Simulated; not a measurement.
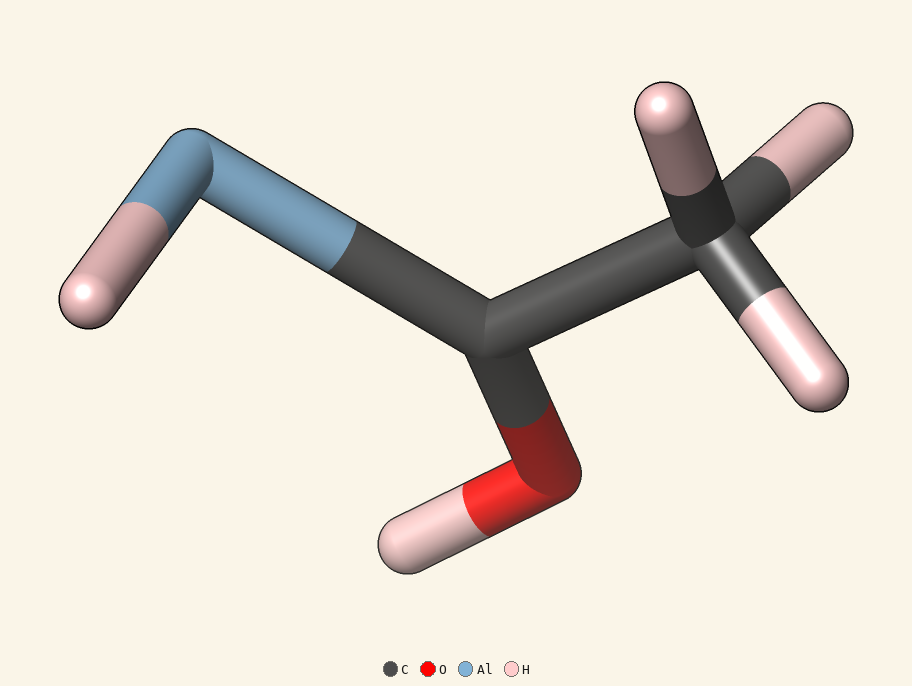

The computed structure is the end point of a PBE-D4/def2-SVP optimisation. No frequency run is at hand to confirm it as a minimum. Method: RKS PBE-D4/def2-SVP.

**What is the dipole moment?**

2.05 D.

**What is the dispersion correction?**

−16.1 kJ/mol.

Run time: the run behind this (9 atoms in its input) needed 28 s on 2 threads of Arm Neoverse V1. The host was shared, so the time is rough. The program was a development build.
